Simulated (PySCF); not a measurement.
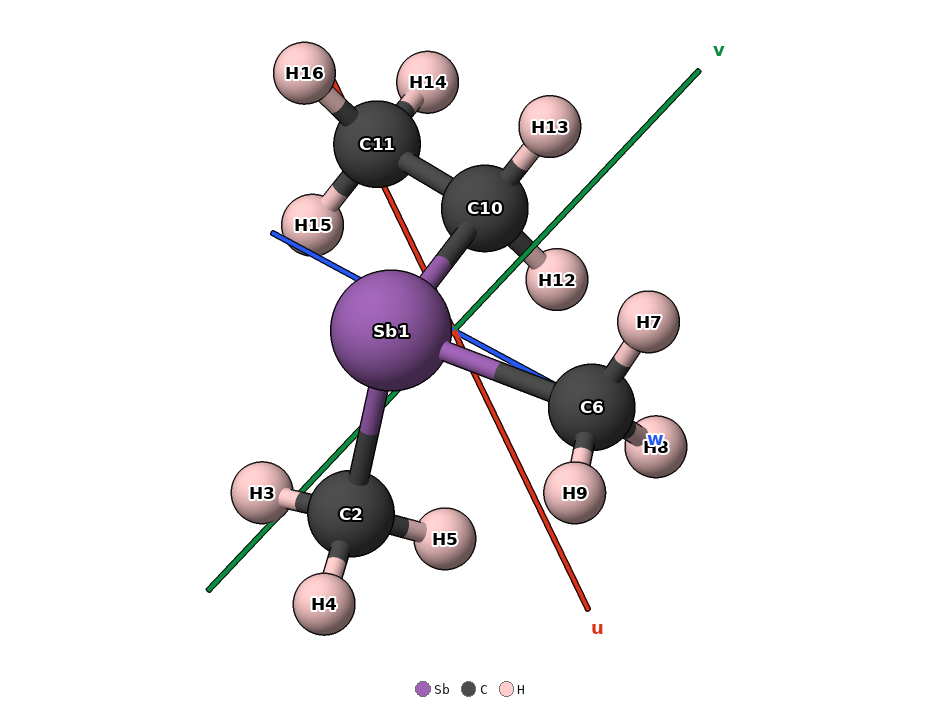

The lines u, v and w are the principal axes of the static dipole polarisability. Computed geometry: PBE0-D3(BJ)/def2-SVP optimisation. No frequency run is at hand to confirm it as a minimum. Computed with ωB97X-D/def2-SVPD, core potentials on Sb (PySCF 2.14.0).

Question: Along which axis is the molecule most polarisable, and along which least?

Answer: Most along u (close to the long direction C6···C11), least along w.

Question: Give the three principal values.

Answer: u 107.4, v 96.1, w 87.6 bohr³; mean 97.0, anisotropy 17.2 bohr³.

Time and hardware: the TDDFT wB97X-D/def2-SVPD run behind this (16 atoms in its input) took 69 s on one thread of Arm Neoverse V1, with a peak memory of 1.1 GiB. The host was shared with other jobs.
